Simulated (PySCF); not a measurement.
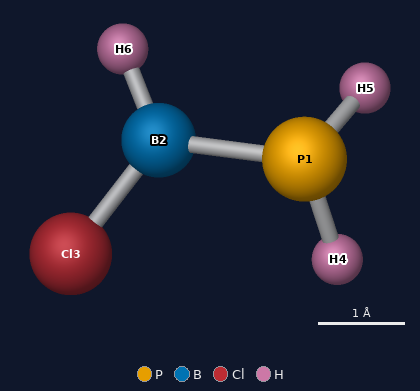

**Figure 1.** The structure (ball-and-stick view, seen on its broad side; atoms are numbered from 1 in the order of the input). Bond lengths as drawn: B–Cl 1.70 Å, B–H 1.17 Å, B–P 1.88 Å and H–P 1.38 Å.

Run report: BPH₃Cl, excited-state calculation

- system: BPH₃Cl, SMILES PBCl
- method: CIS/DZVP2, RHF (PySCF 2.14.0)

The geometry comes from this level: GFN2-xTB.

**The input (run.py)**
```python
from pyscf import gto, tdscf

molecule = gto.M(
    atom='''
P   -0.377850   0.516840  -0.948490
B    0.665420  -0.279920   0.403140
Cl   0.669800  -1.964800   0.589550
H   -1.530850  -0.233270  -0.840970
H   -0.846400   1.603250  -0.239160
H    1.419880   0.357890   1.035930
''',
    basis='dzvp2',
    charge=0,
    verbose=4,
    max_memory=1860,
)

mf = molecule.RHF()
mf.kernel()

e_final = mf.e_tot
print('E(%s) = %.9f' % ('CIS', e_final))

td = mf.TDA()
td.nstates = 3
td.kernel()
td.analyze()
roots = td.e * 27.211386
osc = td.oscillator_strength()
print('state   eV      nm      f')
for i, (w, f) in enumerate(zip(roots, osc), 1):
    print('%3d %9.4f %8.1f %9.5f' % (i, w, 1239.842 / w, f))
```

Hardware: 1 thread of Arm Neoverse N1, 24 GiB of memory available, shared host.

Command:
```bash
OMP_NUM_THREADS=1 python run.py
```

**Output**
```
PySCF version 2.14.0

[INPUT] num. atoms = 6
[INPUT] num. electrons = 40
[INPUT] charge = 0
[INPUT] spin (= nelec alpha-beta = 2S) = 0
[INPUT] symmetry False subgroup None
[INPUT] Mole.unit = angstrom
[INPUT] Symbol           X                Y                Z      unit          X                Y                Z       unit  Magmom
[INPUT]  1 P     -0.377850000000   0.516840000000  -0.948490000000 AA   -0.714033016167   0.976686050220  -1.792386331889 Bohr   0.0
[INPUT]  2 B      0.665420000000  -0.279920000000   0.403140000000 AA    1.257461557808  -0.528972136788   0.761824189857 Bohr   0.0
[INPUT]  3 Cl     0.669800000000  -1.964800000000   0.589550000000 AA    1.265738558234  -3.712933889545   1.114088036737 Bohr   0.0
[INPUT]  4 H     -1.530850000000  -0.233270000000  -0.840970000000 AA   -2.892887237790  -0.440816413077  -1.589202978975 Bohr   0.0
[INPUT]  5 H     -0.846400000000   1.603250000000  -0.239160000000 AA   -1.599464191832   3.029703409209  -0.451946899951 Bohr   0.0
[INPUT]  6 H      1.419880000000   0.357890000000   1.035930000000 AA    2.683184329747   0.676314082721   1.957623984221 Bohr   0.0

nuclear repulsion = 119.27592566895
number of shells = 31
number of NR pGTOs = 147
number of NR cGTOs = 65
basis = dzvp2
ecp = {}

******** <class 'pyscf.scf.hf.RHF'> ********
method = RHF
initial guess = minao
damping factor = 0
level_shift factor = 0
DIIS = <class 'pyscf.scf.diis.CDIIS'>
diis_start_cycle = 1
diis_space = 8
diis_damp = 0
SCF conv_tol = 1e-09
SCF conv_tol_grad = None
SCF max_cycles = 50
direct_scf = True
direct_scf_tol = 1e-13
Set gradient conv threshold to 3.16228e-05
Initial guess from minao.
init E= -826.897145194501
  HOMO = -0.268546265342446  LUMO = 0.0152326096266875  gap/eV = 7.72202
cycle= 1 E= -826.594321020739  delta_E= 0.303  |g|= 0.313  |ddm|= 2.25
  HOMO = -0.384626000054571  LUMO = 0.0349278659679806  gap/eV = 11.41664
cycle= 2 E= -826.633251397786  delta_E= -0.0389  |g|= 0.131  |ddm|= 0.588
  HOMO = -0.369502315981155  LUMO = 0.0710642356357853  gap/eV = 11.98843
cycle= 3 E= -826.639326297053  delta_E= -0.00607  |g|= 0.0368  |ddm|= 0.17
  HOMO = -0.370347856057517  LUMO = 0.0693068169904709  gap/eV = 11.96361
cycle= 4 E= -826.640213929135  delta_E= -0.000888  |g|= 0.0063  |ddm|= 0.0881
  HOMO = -0.371402496993444  LUMO = 0.06928807698191  gap/eV = 11.99180
cycle= 5 E= -826.640254002645  delta_E= -4.01e-05  |g|= 0.00205  |ddm|= 0.0179
  HOMO = -0.371494293553071  LUMO = 0.0692878362097979  gap/eV = 11.99429
cycle= 6 E= -826.640259200734  delta_E= -5.2e-06  |g|= 0.000576  |ddm|= 0.00729
  HOMO = -0.37151123793172  LUMO = 0.0693725957626246  gap/eV = 11.99706
cycle= 7 E= -826.640259640122  delta_E= -4.39e-07  |g|= 0.000147  |ddm|= 0.00226
  HOMO = -0.37151719938504  LUMO = 0.069363191163601  gap/eV = 11.99697
cycle= 8 E= -826.640259663691  delta_E= -2.36e-08  |g|= 4.89e-05  |ddm|= 0.000489
  HOMO = -0.371517219073342  LUMO = 0.0693631570174946  gap/eV = 11.99697
cycle= 9 E= -826.640259666985  delta_E= -3.29e-09  |g|= 1.6e-05  |ddm|= 0.000182
  HOMO = -0.371516922220076  LUMO = 0.0693626563572027  gap/eV = 11.99694
cycle= 10 E= -826.640259667375  delta_E= -3.9e-10  |g|= 4.77e-06  |ddm|= 6.38e-05
  HOMO = -0.371516676458229  LUMO = 0.0693628743753396  gap/eV = 11.99694
```

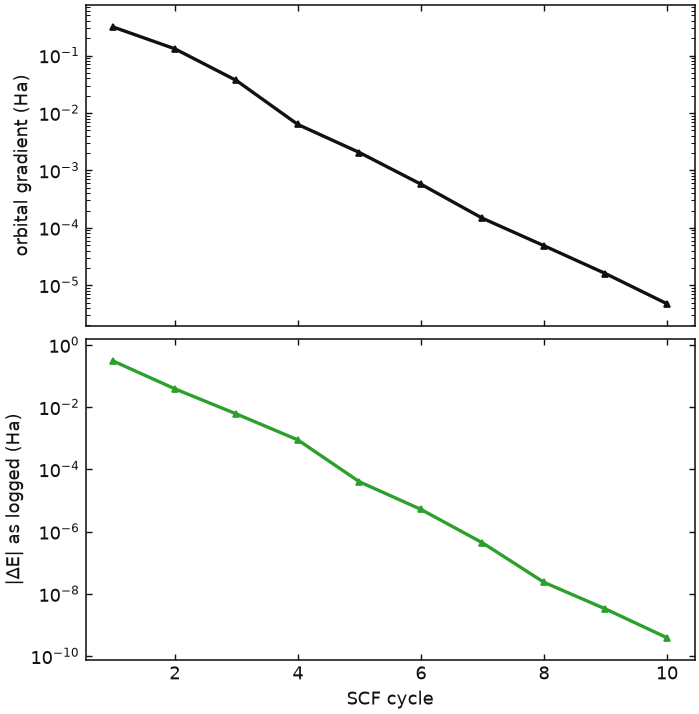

**Figure 2.** Convergence of the self-consistent field: orbital gradient and size of the energy change against the SCF cycle. The residual falls at every step.

```
Extra cycle  E= -826.640259667396  delta_E= -2.07e-11  |g|= 2.5e-06  |ddm|= 1.22e-05
converged SCF energy = -826.640259667396
E(CIS) = -826.640259667

******** <class 'pyscf.tdscf.rhf.TDA'> for <class 'pyscf.scf.hf.RHF'> ********
nstates = 3 singlet
deg_eia_thresh = 1.000e-03
wfnsym = None
conv_tol = 1e-05
eigh lindep = 1e-12
eigh level_shift = 0
eigh max_cycle = 100

Excitation energies (eV)
[5.85009229 7.48074535 7.72046957]

** Singlet excitation energies and oscillator strengths **
      19 -> 21       -0.35194
      19 -> 27        0.10918
      20 -> 21       -0.56274
      20 -> 27        0.11552
      19 -> 21       -0.53850
      20 -> 21        0.35103
      20 -> 22       -0.16353
      19 -> 21        0.16541
      20 -> 22       -0.44752
      20 -> 23        0.28247
      20 -> 24       -0.35391
      20 -> 25        0.15914

** Transition electric dipole moments (AU) **
state          X           Y           Z        Dip. S.      Osc.
  1        -0.2874      0.3073     -0.5330      0.4612      0.0661
  2         0.5082     -0.3118      0.6559      0.7857      0.1440
  3         0.0507      0.7614     -0.0956      0.5914      0.1119

** Transition velocity dipole moments (imaginary part, AU) **
state          X           Y           Z        Dip. S.      Osc.
  1        -0.0637      0.0408     -0.0181      0.0060      0.0188
  2         0.0859     -0.0415      0.0680      0.0137      0.0333
  3         0.0182      0.1323     -0.0059      0.0179      0.0420

** Transition magnetic dipole moments (imaginary part, AU) **
state          X           Y           Z
  1         0.2131      1.0001     -0.1531
  2        -0.5065      0.8358     -0.0018
  3        -0.6387     -0.0025      0.0038
state   eV      nm      f
  1    5.8501    211.9   0.06610
  2    7.4807    165.7   0.14400
  3    7.7205    160.6   0.11186
```

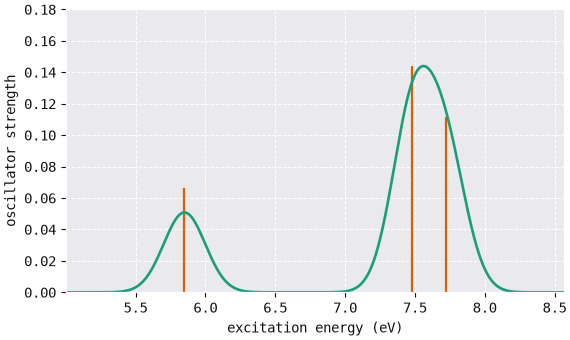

**Figure 3.** Computed excitations as sticks (degenerate states added up, dark ones marked on the axis), with a Gaussian envelope of 0.35 eV full width at half maximum, scaled to the tallest. Of the 3 states the lowest lies at 5.85 eV (f = 0.066); the strongest line is at 7.48 eV, or 166 nm (f = 0.144).

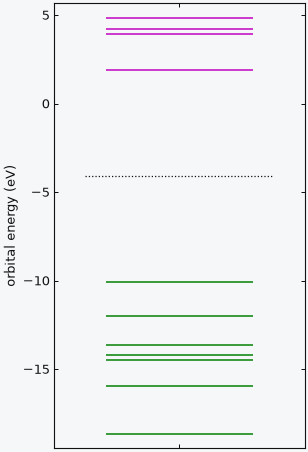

**Figure 4.** Orbital energies near the frontier (SCF reference); the dotted line parts filled from empty levels, and levels within 0.02 eV of each other stand side by side. Highest filled −10.11 eV, lowest empty 1.89 eV, 12.00 eV apart.

**Key numbers**

```json
{"quantity": "outcome", "value": "converged"}
{"quantity": "total energy", "value": "−826.640260 hartree"}
{"quantity": "basis functions", "value": "65"}
{"quantity": "HOMO of the SCF reference", "value": "−10.11 eV"}
{"quantity": "LUMO of the SCF reference", "value": "1.89 eV"}
{"quantity": "lowest excitation", "value": "5.85 eV"}
{"quantity": "wall time", "value": "5.4 s"}
{"quantity": "peak memory", "value": "0.14 GiB"}
```
